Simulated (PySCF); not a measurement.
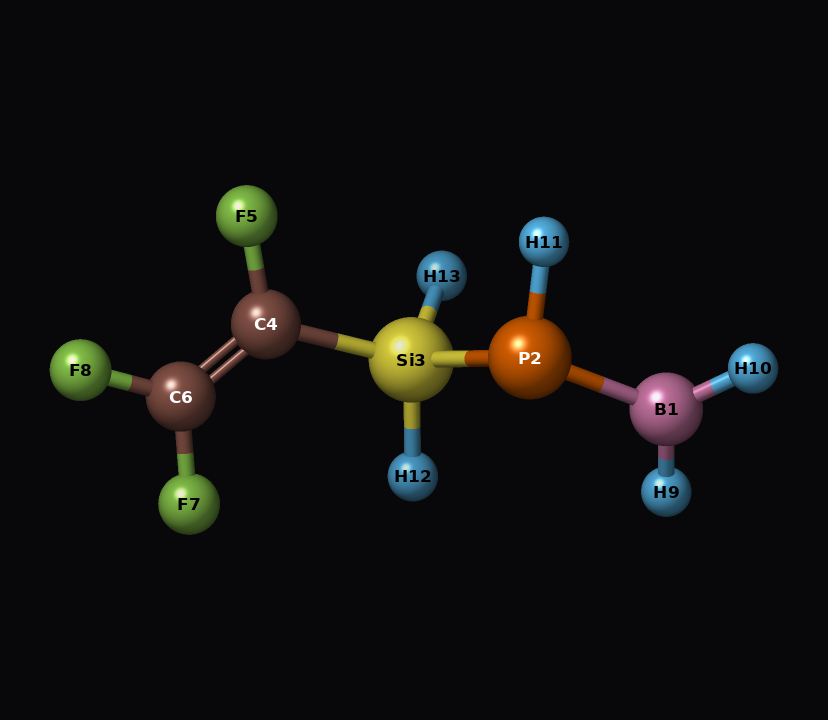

Computed geometry: PBE0-D3(BJ)/def2-SVP optimisation. No frequency run is at hand to confirm it as a minimum. Properties computed with B3LYP/pcJ-1 indirect spin-spin coupling, non-relativistic, gas phase (PySCF 2.14.0). Isotopes: 11B, 13C, 19F, 1H, 31P, 29Si.

Give the spin–spin coupling constants of these pairs, with the number of bonds between them: B1/H9, P2/Si3, Si3/C4, Si3/H13, Si3/H12, P2/H9, F7/F8, Si3/H9, F5/F8.

```tsv
pair	bonds apart	J (Hz)
B1, H9	1	147.2
P2, Si3	1	23.1
Si3, C4	1	−84.6
Si3, H13	1	−245.5
Si3, H12	1	−238.6
P2, H9	2	17.7
F7, F8	2	−46.1
Si3, H9	3	−3.7
F5, F8	3	53.8
```

Density functionals are unreliable for couplings to fluorine, so those rows may be far off.

Time and hardware: the B3LYP/pcJ-1 indirect spin-spin coupling run behind this (13 atoms in its input) took 2.2 min of wall time on one thread of Arm Neoverse V1, with a peak memory of 1.1 GiB. The host was shared with other jobs, which can slow a run.
